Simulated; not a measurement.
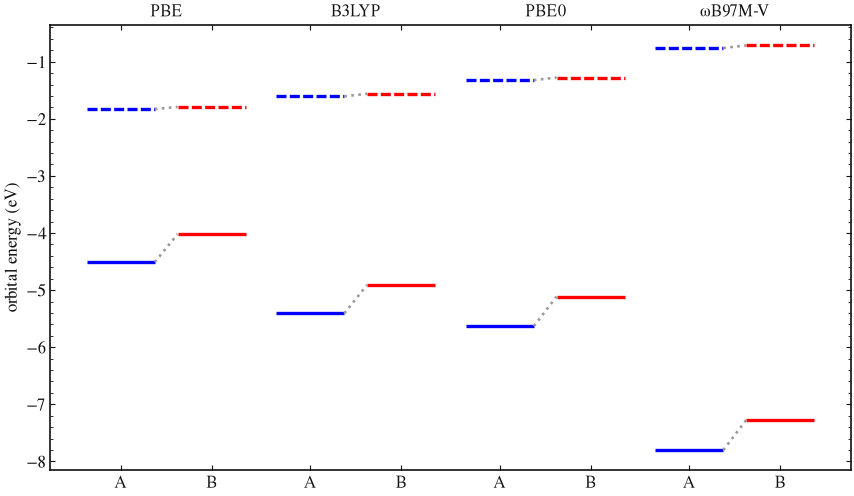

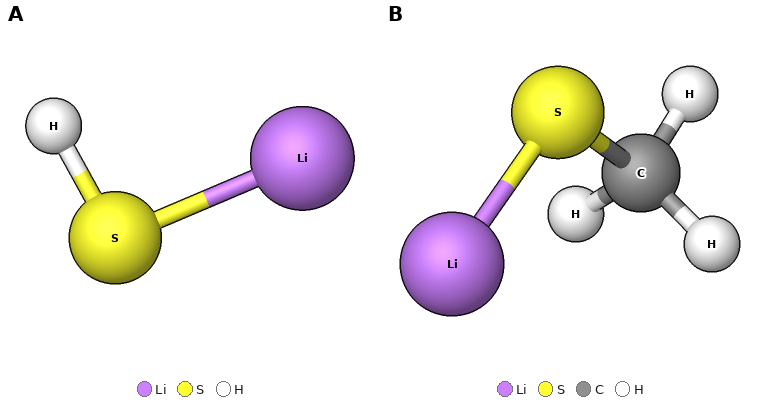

One change: A, LiHS (SMILES [Li][SH]), becomes B, CH₃LiS (SMILES [Li][S]C). H on S is replaced by CH₃. HOMO (solid) and LUMO (dashed) computed in def2-TZVPP at PBE0-D4/def2-TZVP geometries, both minima by their frequencies, gas phase.

What does the change do to HOMO and LUMO?

PBE: the HOMO rises by 0.49 eV, the LUMO rises by 0.04 eV, and the separation goes from 2.68 to 2.23 eV. B3LYP: the HOMO rises by 0.50 eV, the LUMO rises by 0.05 eV, and the separation goes from 3.80 to 3.35 eV. PBE0: the HOMO rises by 0.52 eV, the LUMO rises by 0.04 eV, and the separation goes from 4.31 to 3.83 eV. ωB97M-V: the HOMO rises by 0.53 eV, the LUMO rises by 0.04 eV, and the separation goes from 7.04 to 6.56 eV.

Do the functionals agree on the effect?

They agree on the direction for both levels; the HOMO shift lies between 0.49 and 0.53 eV and the LUMO shift between 0.04 and 0.05 eV, while the separations themselves differ by up to 4.4 eV between functionals.
